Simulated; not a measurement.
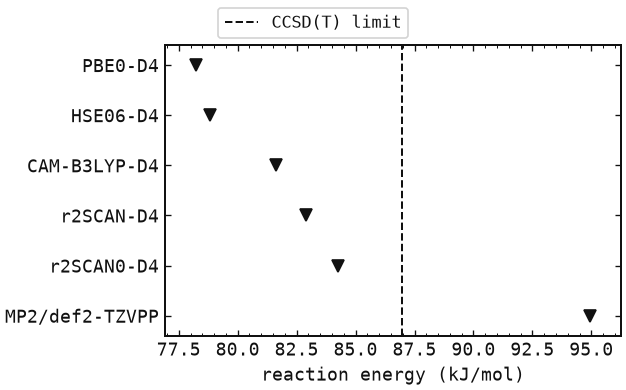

Electronic reaction energy of CH₄BISi (I[SiH]1BC1) + SiH₄ ([SiH4]) → CH₇BSi₂ ([SiH3][SiH]1BC1) + HI (I) (SMILES in brackets) at several levels (functionals in def2-TZVPP unless a basis is named), isolated molecules at PBE0-D4 triple-zeta geometries, minima by their frequencies, no zero-point or thermal terms. The line is frozen-core CCSD(T) at the basis limit (MP2 extrapolated from triple and quadruple zeta, plus CCSD(T) less MP2 in a smaller set). The distance of MP2/def2-TZVPP to the limit includes basis error. Core potentials past Kr. The limit lies 6.5 kJ/mol from CCSD(T)/def2-TZVPP, so the line itself is uncertain by a part of that.

What do zero-point energy and temperature add?

Answer. Zero-point change −5.2 kJ/mol; at 298.15 K and 1 bar the CCSD(T) limit plus thermal terms gives an enthalpy of reaction of 83.3 and a free energy of 80.7 kJ/mol (harmonic PBE0-D4 modes, ideal gas).

Which level comes closest to the line (CCSD(T) limit), and which misses most?

Answer. Closest r2SCAN0-D4 (84.3 kJ/mol), against 87.0 kJ/mol; farthest PBE0-D4 (78.2 kJ/mol).

Known limits of this run: outer-core shells are correlated without core-valence functions, which makes the correlated values less sure; spin-orbit coupling is left out, and with I it can shift these values.
